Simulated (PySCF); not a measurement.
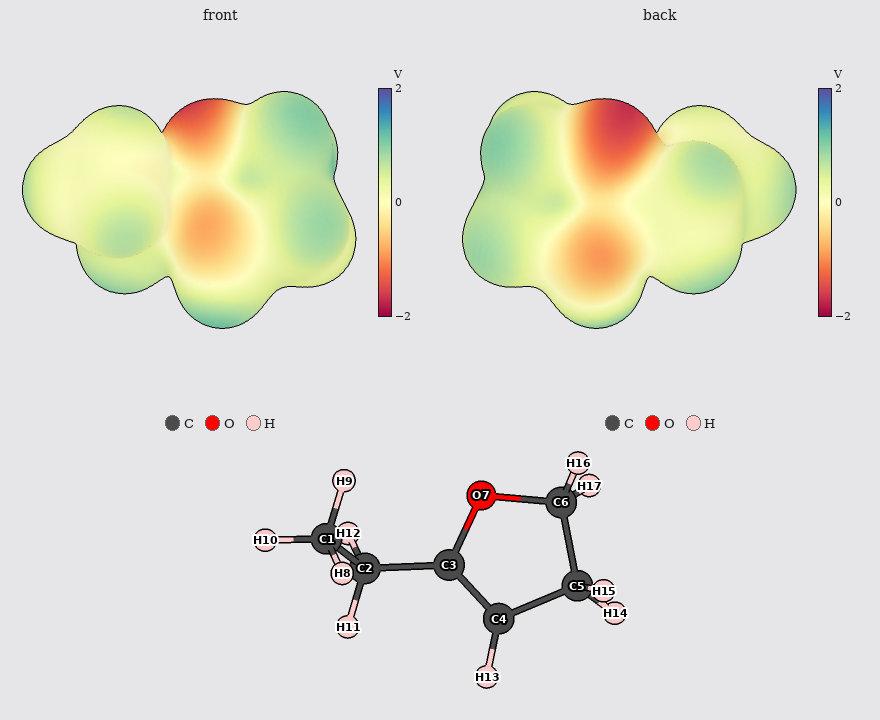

C₆H₁₀O (SMILES CCC1=CCCO1). The electrostatic potential painted on the density surface at 0.004 e/bohr³, seen from the front and from behind; red is negative and blue positive. The bare structure is drawn below in the same view.

Geometry: GFN2-xTB.

Method: PBE0/pcSseg-1, SCF density, gas phase, non-relativistic (PySCF).

Input

```
{"job": {"kind": "nmr", "xc": "PBE0", "basis": "pcSseg-1"}, "charge": 0, "multiplicity": 1}
C      2.408584     0.500344     0.158275
C      1.520499    -0.739760     0.273821
C      0.086031    -0.386848     0.064115
C     -0.677605    -0.490141    -1.018156
C     -2.053818     0.036939    -0.719822
C     -1.897795     0.458453     0.754117
O     -0.558876     0.160784     1.142590
H      2.324086     0.934713    -0.835265
H      2.106312     1.245421     0.889800
H      3.448203     0.237030     0.336740
H      1.818734    -1.482889    -0.466845
H      1.628791    -1.169440     1.271261
H     -0.390029    -0.884686    -1.971543
H     -2.821815    -0.729668    -0.847112
H     -2.313941     0.882251    -1.361226
H     -2.062319     1.530412     0.900728
H     -2.572041    -0.090882     1.418612
```

Run with:

```sh
OMP_NUM_THREADS=1 python probes_run.py task.json out
```

Question: Which sites attract a positive test charge, and which a negative one?

Answer: A positive charge is drawn to the negative regions and a negative charge to the positive ones. The most negative region (about −1.6 V, or −37 kcal/mol for a unit charge) lies over O7, the most positive (about +1.1 V, or +25 kcal/mol for a unit charge) over C6 and H13. O7 is a likely acceptor of a hydrogen bond.

Time and hardware: the PBE0/pcSseg-1 NMR shielding run behind this (17 atoms in its input) took 27 s of wall time on one thread of Intel Xeon Platinum 8488C, with a peak memory of 0.75 GiB. The host was shared with other jobs, which can slow a run.
